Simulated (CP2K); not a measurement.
# CH4Si (SMILES C=[SiH2]): AM1

Aim: the vertical electron affinity of CH4Si at AM1, from 2 runs. 

The calculation is run with CP2K 2026.2.

2 further runs of the same task are left out: 2 set aside as unsound or not needed.

## 1. The system as given

CH4Si: 6 atoms, total charge 0, spin state singlet. SMILES: `C=[SiH2]`. The coordinates come from a GFN2-xTB relaxation.

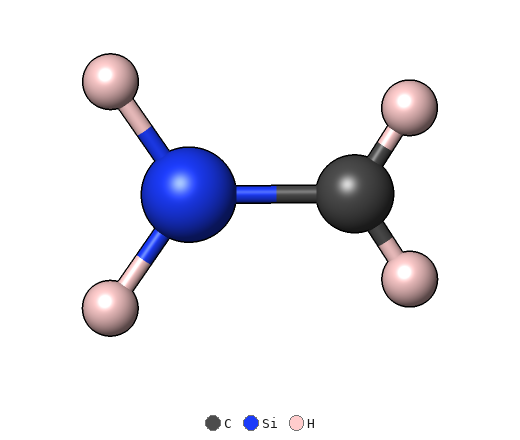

Viewed from a chosen angle; carbon dark grey, silicon blue, hydrogen pink.

## 2. Energy and forces at AM1

molecule.xyz reads:

```xyz
6

C     -0.738690    -0.547160    -0.265100
Si     0.611270     0.451760     0.218260
H     -1.408510    -0.996610     0.448130
H     -0.962920    -0.758160    -1.296740
H      0.952980     0.765970     1.600750
H      1.545870     1.084200    -0.705300
```

qs.inp reads:

```
&GLOBAL
  PROJECT_NAME qs
  RUN_TYPE ENERGY_FORCE
  PRINT_LEVEL MEDIUM
&END GLOBAL

&FORCE_EVAL
  METHOD QUICKSTEP
  &DFT
    &QS
      METHOD AM1
      EPS_DEFAULT 1.0E-10
      &SE
        &COULOMB
          CUTOFF [angstrom] 50
          RC_RANGE [angstrom] 0
        &END COULOMB
        &EXCHANGE
          CUTOFF [angstrom] 50
          RC_RANGE [angstrom] 0
        &END EXCHANGE
      &END SE
    &END QS
    &POISSON
      PERIODIC NONE
      POISSON_SOLVER ANALYTIC
    &END POISSON
    &SCF
      SCF_GUESS ATOMIC
      EPS_SCF 1.0E-07
      MAX_SCF 80
      ADDED_MOS 8
      &DIAGONALIZATION
        ALGORITHM STANDARD
      &END DIAGONALIZATION
      &MIXING
        METHOD DIRECT_P_MIXING
        ALPHA 0.4
      &END MIXING
    &END SCF
    &PRINT
      &MOMENTS
        PERIODIC F
        REFERENCE COM
        MAX_MOMENT 1
      &END MOMENTS
      &MO ON
        ENERGIES T
        OCCUPATION_NUMBERS T
        NDIGITS 6
        &EACH
          QS_SCF 0
        &END EACH
        ADD_LAST NUMERIC
      &END MO
      &HIRSHFELD OFF
      &END HIRSHFELD
    &END PRINT
  &END DFT
  &SUBSYS
    &CELL
      ABC 19 18.1 18.9
      PERIODIC NONE
    &END CELL
    &TOPOLOGY
      COORD_FILE_NAME molecule.xyz
      COORD_FILE_FORMAT XYZ
      &CENTER_COORDINATES
      &END CENTER_COORDINATES
    &END TOPOLOGY
  &END SUBSYS
  ! extra output
  &PRINT
    &FORCES ON
    &END FORCES
  &END PRINT
&END FORCE_EVAL
```

Run with:

```sh
OMP_NUM_THREADS=1 cp2k.psmp -i qs.inp > qs.out 2>&1
```

The log of the run:

```text
CP2K| version string:                                       CP2K version 2026.2
[...]
 GLOBAL| Method name                                                        CP2K
[...]
 GLOBAL| Run type                                                   ENERGY_FORCE
[...]
 *** WARNING in qs_environment.F:2210 :: More added MOs requested than     ***
 *** available. The full set of unoccupied MOs will be used. Use           ***
 *** 'ADDED_MOS -1' to always use all available MOs and to get rid of this ***
[...]
                             - Atoms:                                          6
[...]
                             - Spherical basis functions:                     12
[...]
 Number of electrons:                                                         12
[...]
     1 P_Mix/Diag. 0.40E+00    0.0     0.79603286        -6.9042214865 -6.90E+00
[...]
    17 DIIS/Diag.  0.81E-07    0.0     0.00000005        -9.7491603281  1.78E-15
  *** SCF run converged in    17 steps ***
  Core-core repulsion energy [eV]:                            360.21198432234797
  Core Hamiltonian energy [eV]:                              -390.03736351766696
  Two-electron integral energy [eV]:                         -470.92552954514389
  Electronic energy [eV]:                                    -625.50012829023899
  Total energy [eV]:                                         -265.28814396789096
  Atomic reference energy [eV]:                               266.55139559273738
  Heat of formation [kcal/mol]:                                29.13127682656085
[...]
 SE_DIPOLE| Moment [Debye]          0.22447018       0.16613136       0.08086238
 SE_DIPOLE| Derivative [a.u.]       0.00000000       0.00000000       0.00000000
 ENERGY| Total FORCE_EVAL ( QS ) energy [hartree]             -9.749160328131303
 FORCES| Atomic forces [hartree/bohr]
 FORCES|   Atom     x               y               z               |f|
 FORCES|      1  6.82739474E-02  5.05902547E-02  2.45365962E-02   8.84463132E-02
 FORCES|      2 -5.07387369E-02 -3.75023819E-02 -1.81409091E-02   6.56501382E-02
 FORCES|      3 -7.68139989E-03 -5.26484579E-03  6.64503970E-03   1.14402385E-02
 FORCES|      4 -3.23727968E-03 -2.87682438E-03 -1.06176168E-02   1.14669039E-02
 FORCES|      5 -3.35330036E-03 -2.49582609E-03 -1.03084759E-03   4.30539405E-03
 FORCES|      6 -3.26323055E-03 -2.45037652E-03 -1.39226247E-03   4.31177614E-03
 FORCES| Sum     4.16333634E-17  1.24900090E-16 -2.77555756E-17
 FORCES| Total atomic force                                       1.34550145E-16
[...]
```

Wall time 0.28 s (1 thread of Arm Neoverse V1, shared host).

## 3. The doublet anion at the same level

molecule.xyz is that of step 2.

mol.inp reads:

```
&GLOBAL
  PROJECT mol
  RUN_TYPE ENERGY_FORCE
  PRINT_LEVEL MEDIUM
&END GLOBAL

&FORCE_EVAL
  METHOD QS
  &DFT
    CHARGE -1
    MULTIPLICITY 2
    UKS T
    &QS
      METHOD AM1
      EPS_DEFAULT 1.0E-10
      &SE
        &COULOMB
          CUTOFF [angstrom] 50
          RC_RANGE [angstrom] 0
        &END COULOMB
        &EXCHANGE
          CUTOFF [angstrom] 50
          RC_RANGE [angstrom] 0
        &END EXCHANGE
      &END SE
    &END QS
    &POISSON
      PERIODIC NONE
      POISSON_SOLVER ANALYTIC
    &END POISSON
    &SCF
      SCF_GUESS ATOMIC
      EPS_SCF 1.0E-07
      MAX_SCF 40
      &OT
        MINIMIZER DIIS
        PRECONDITIONER FULL_SINGLE_INVERSE
      &END OT
      &OUTER_SCF
        EPS_SCF 1.0E-07
        MAX_SCF 8
      &END OUTER_SCF
    &END SCF
    &PRINT
      &MOMENTS
        PERIODIC F
        REFERENCE COM
        MAX_MOMENT 1
      &END MOMENTS
      &MO_CUBES
        NLUMO 3
        NHOMO -1
        WRITE_CUBE F
      &END MO_CUBES
      &HIRSHFELD OFF
      &END HIRSHFELD
    &END PRINT
  &END DFT
  &SUBSYS
    &CELL
      ABC 19 18.1 18.9
      PERIODIC NONE
    &END CELL
    &TOPOLOGY
      COORD_FILE_NAME molecule.xyz
      COORD_FILE_FORMAT XYZ
      &CENTER_COORDINATES
      &END CENTER_COORDINATES
    &END TOPOLOGY
  &END SUBSYS
  &PRINT
    &FORCES ON
    &END FORCES
  &END PRINT
&END FORCE_EVAL
```

Run with:

```sh
OMP_NUM_THREADS=1 cp2k.psmp -i mol.inp > mol.out 2>&1
```

The log of the run:

```text
CP2K| version string:                                       CP2K version 2026.2
[...]
 GLOBAL| Method name                                                        CP2K
[...]
 GLOBAL| Run type                                                   ENERGY_FORCE
[...]
                             - Atoms:                                          6
[...]
                             - Spherical basis functions:                     12
[...]
 Number of electrons:                                                          7
[...]
     1 OT DIIS     0.80E-01    0.0     0.18576459        -7.5403927993 -7.54E+00
[...]
     5 OT DIIS     0.80E-01    0.0     0.00000008        -9.7835299382 -2.71E-12
  *** SCF run converged in     5 steps ***
  Core-core repulsion energy [eV]:                            360.21198432234797
  Core Hamiltonian energy [eV]:                              -414.52064426678317
  Two-electron integral energy [eV]:                         -423.82945735269521
  Electronic energy [eV]:                                    -626.43537294313080
  Total energy [eV]:                                         -266.22338862078277
  Atomic reference energy [eV]:                               266.55139559273738
  Heat of formation [kcal/mol]:                                 7.56402106525094
[...]
 SE_DIPOLE| Moment [Debye]          0.81650603       0.60140895       0.29217246
 SE_DIPOLE| Derivative [a.u.]       0.00000000       0.00000000       0.00000000
 *** WARNING in qs_scf_post_se.F:140 :: Printing of MO cube files not ***
 *** implemented for Semi-Empirical method.                           ***
 ENERGY| Total FORCE_EVAL ( QS ) energy [hartree]             -9.783529938212506
 FORCES| Atomic forces [hartree/bohr]
 FORCES|   Atom     x               y               z               |f|
 FORCES|      1  2.46662981E-02  1.82841358E-02  8.91747490E-03   3.19727578E-02
 FORCES|      2 -1.37030232E-02 -1.01320230E-02 -4.88896623E-03   1.77294311E-02
 FORCES|      3 -6.34436277E-03 -4.30569872E-03  6.07926205E-03   9.78506042E-03
 FORCES|      4 -2.39176852E-03 -2.18331182E-03 -9.26723467E-03   9.81677369E-03
 FORCES|      5 -1.91723428E-03 -1.26228852E-03  2.71162098E-03   3.55275217E-03
 FORCES|      6 -3.09909339E-04 -4.00813741E-04 -3.55215702E-03   3.58810744E-03
 FORCES| Sum    -1.94289029E-16  1.11022302E-16  0.00000000E+00
 FORCES| Total atomic force                                       2.23772605E-16
[...]
```

Run time: 1.6 s. Hardware: 1 thread of Arm Neoverse V1, shared host.

## 4. Summary of results

Level: AM1.

```
                                                quantity          value
                             singlet CH4Si: total energy    -9.74916 Eh
                            singlet CH4Si: dipole moment         0.29 D
                              singlet CH4Si: HOMO energy       -9.06 eV
                              singlet CH4Si: LUMO energy       -0.48 eV
                            singlet CH4Si: HOMO–LUMO gap        8.58 eV
singlet CH4Si: heat of formation at this unrelaxed shape  29.1 kcal/mol
                 singlet CH4Si: largest force on an atom     4.548 eV/Å
                             doublet anion: total energy    -9.78353 Eh
doublet anion: heat of formation at this unrelaxed shape   7.6 kcal/mol
                 doublet anion: largest force on an atom     1.644 eV/Å
       vertical electron affinity (to the doublet anion)       0.935 eV
```

What this shows: At fixed nuclei the extra electron is bound by 0.94 eV (90.2 kJ/mol). The largest force (singlet CH4Si) is 4.55 eV/Å: the shape isn't a stationary point for this species at this level. A minimal valence basis can't be trusted even for the sign of an electron affinity.
